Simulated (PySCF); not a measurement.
Input

```
{"job": {"kind": "uv", "xc": "CAM-B3LYP", "basis": "def2-SVPD", "ip": true, "dynamic": true}, "charge": 0, "multiplicity": 1}
C     -0.408137     1.210740     0.950696
C     -0.472044     0.139838    -0.137664
C     -1.674062    -0.786475     0.039765
Si     1.150565    -0.836267    -0.223728
C      2.604385     0.339659    -0.564885
N      3.556404     0.628981     0.230787
H     -1.326485     1.820894     0.959950
H     -0.309193     0.756208     1.950804
H      0.443917     1.894810     0.813394
H     -0.561833     0.643458    -1.119214
H     -1.744503    -1.534484    -0.765410
H     -2.616593    -0.213385     0.044636
H     -1.621101    -1.332031     0.996722
H      1.432532    -1.502057     1.090660
H      1.074213    -1.875228    -1.299691
H      2.622282     0.859892    -1.544399
H      3.458526     0.104773     1.110645
```

Run with:

```sh
OMP_NUM_THREADS=1 python probes_run.py task.json out
```

Geometry: PBE0-D3(BJ)/def2-SVP.

Method: PySCF, CAM-B3LYP/def2-SVPD, SCF density, gas phase.

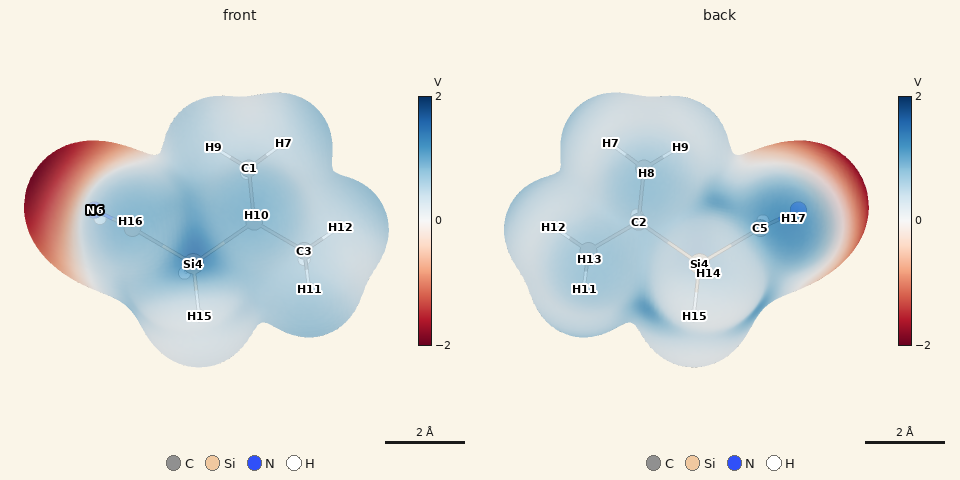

C4H11NSi. The electrostatic potential painted on the density surface at 0.002 e/bohr³, seen from the front and from behind; red is negative and blue positive.

### Describe the electrostatic potential map.

The most negative region (about −1.9 V) lies over N6, the most positive (about +1.3 V) over Si4 and H17. N6 is a likely acceptor of a hydrogen bond.

Time and hardware: the TDDFT CAM-B3LYP/def2-SVPD run behind this (17 atoms in its input) took 4.5 min of wall time on one thread of Intel Xeon at 2.7 GHz, with a peak memory of 1 GiB. The host was shared with other jobs, which can slow a run.
